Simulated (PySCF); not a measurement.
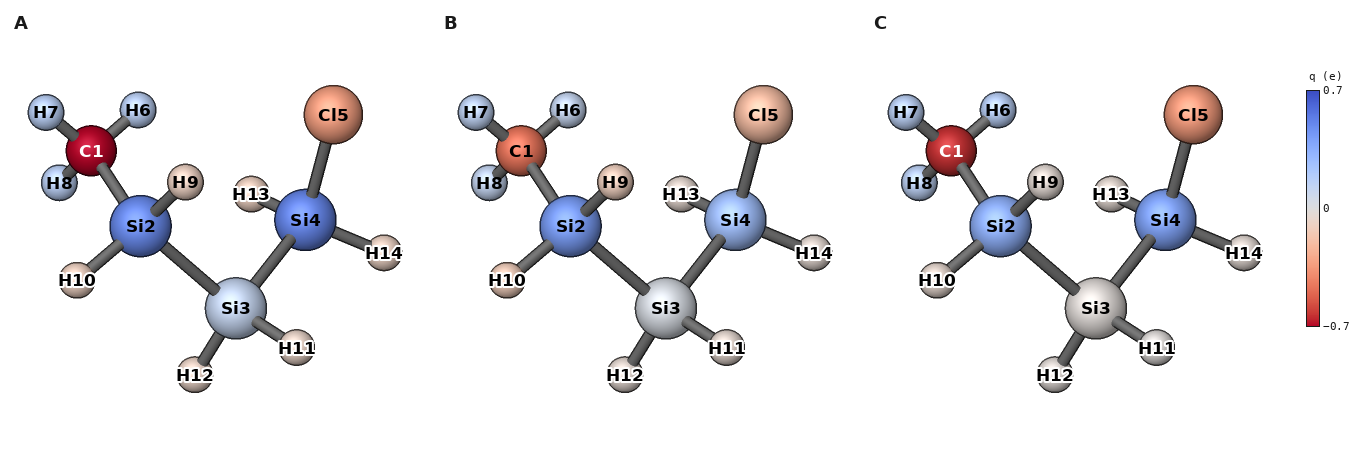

Atomic charges of one calculation by 3 schemes, on one colour scale. Computed geometry: PBE0-D3(BJ)/def2-SVP optimisation. No frequency run is at hand to confirm it as a minimum. Method: PBE0/pcSseg-1 (PySCF 2.14.0).

The schemes are ESP-fitted, IAO, Mulliken. Which panel shows which?

Answer. A IAO, B ESP-fitted, C Mulliken.

List the charges (e), one line for each set of equivalent atoms.

```
atom    IAO  ESP-fitted  Mulliken
  C1  −0.70       −0.47     −0.64
 Si2   0.48        0.42      0.33
 Si3   0.11        0.03     −0.02
 Si4   0.50        0.27      0.39
 Cl5  −0.33       −0.21     −0.34
  H6   0.16        0.11      0.17
  H7   0.16        0.14      0.16
  H8   0.15        0.12      0.15
  H9  −0.10       −0.11     −0.04
 H10  −0.10       −0.12     −0.05
 H11  −0.07       −0.04     −0.01
 H12  −0.08       −0.04     −0.02
 H13  −0.10       −0.05     −0.04
 H14  −0.09       −0.04     −0.03
```

A run of the PBE0/pcSseg-1 NMR shielding calculation behind this (14 atoms in its input) needed 17 s of wall time on one thread of Arm Neoverse V2, with a peak memory of 0.95 GiB. The host was shared with other jobs.
